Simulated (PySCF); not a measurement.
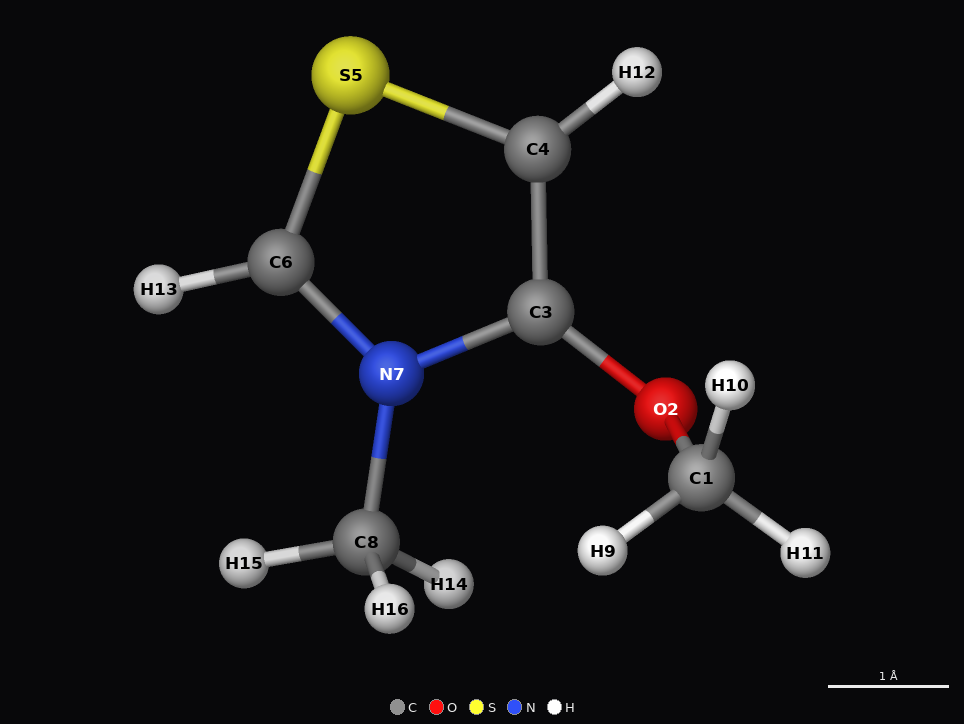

The view is orthographic, and the bar gives the scale. Charge +1, singlet. Geometry: an image of a reaction path computed with GFN2-xTB, not a minimum.

Give an XYZ file in the frame of the picture: x to the right, y up, z towards the viewer, origin at the mean of the atomic positions.

```xyz
16
C5H8NOS
C    1.76  -0.75   1.19
O    1.47  -0.18  -0.09
C    0.42   0.64  -0.19
C    0.39   2.00  -0.10
S   -1.17   2.62  -0.40
C   -1.76   1.05  -0.63
N   -0.83   0.12  -0.49
C   -1.04  -1.29  -0.71
H    0.94  -1.36   1.55
H    2.00   0.02   1.92
H    2.63  -1.38   1.02
H    1.23   2.65   0.10
H   -2.78   0.83  -0.87
H   -0.35  -1.64  -1.47
H   -2.07  -1.47  -1.02
H   -0.85  -1.85   0.21
```

Timing: the PBE0/pcSseg-1 NMR shielding run behind this (16 atoms in its input) needed 64 s of wall time on one thread (processor not recorded).
